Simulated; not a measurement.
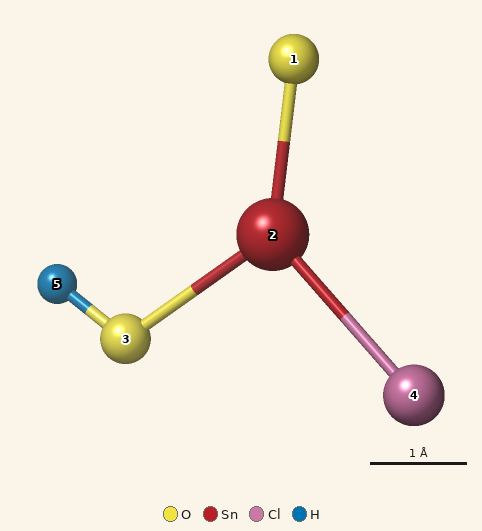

**Figure 1.** The input geometry (ball-and-stick view, seen at a tilt; atoms are numbered from 1 in the order of the input). Sticks mark near contacts.

## Single-point calculation, with input and output: SnHClO2

- system: SnHClO2
- method: MP2/def2-SVP, RHF, core potentials def2-SVP

The geometry was optimised with B3LYP/def2-SVP.

## Input
```yaml
crystal:
  periodic: [false, false, false]
  atoms:
    - {symbol: O, position_ang: [-0.450848, 1.676568, -0.500021]}
    - {symbol: Sn, position_ang: [-0.103878, -0.117668, -0.203034]}
    - {symbol: O, position_ang: [1.177923, -0.977434, 1.037070]}
    - {symbol: Cl, position_ang: [-1.063565, -2.009673, -1.199207]}
    - {symbol: H, position_ang: [1.665167, -0.302292, 1.537492]}
basis:
  gaussian:
    orbitals: def2-SVP
correlation:
  method: mp2
  frozen_orbitals: {Cl: 5, H: 0, O: 1, Sn: 4}
```

Machine: 1 thread of Arm Neoverse V2, 24 GiB of memory available, shared host.

Launched with:
```bash
dft run molecule.yaml --threads 1 --pin off --max-ram 3480MiB --events-out events.jsonl --progress --plain --runs-dir runs
```

## The program's output
```
Functional definition: HF
  name "HF"
  exchange = exact_x
  correlation = 0
807 factors; integrals over basis functions are off by at most 4.2e-4 eV
mean field evaluation 1: about -22384.1834 eV, gradient 5.5e1 eV
mean field evaluation 2: about -22384.2797 eV, gradient 5.5e1 eV
mean field evaluation 4: about -22390.7148 eV, gradient 8.9e0 eV
mean field evaluation 8: about -22390.9142 eV, gradient 6.8e-1 eV
mean field evaluation 16: about -22390.9200 eV, gradient 2.6e-5 eV
mean field -22390.92002615 eV, -822.8511338505 hartree, gradient 2.4e-6 eV, S^2 0.000000; 0 other end points of the search recorded, 0 dependent functions left out
11 core orbitals not correlated: weight in the atoms' cores, before any rotation towards them, 1.000 or more for the frozen orbitals, at most 0.000 for the correlated occupied ones
reference -22390.92002615 eV, -822.8511338505 hartree; 17, 17 occupied and 49, 49 virtual orbitals, 807 factors
second order -17.19710687 eV of doubles, -0.00000000 eV of singles
Total energy: -22408.11713302 eV, -823.4831158713 hartree
```

## Summary

- outcome: converged
- total energy: −823.483116 hartree
- SCF energy: −822.851134 hartree
- MP2 energy: −823.483116 hartree
- correlation energy: −0.631982 hartree
- basis functions: 77
- SCF solution under orbital rotations: stable
- wall time: 1.2 s
- peak memory: 0.13 GiB
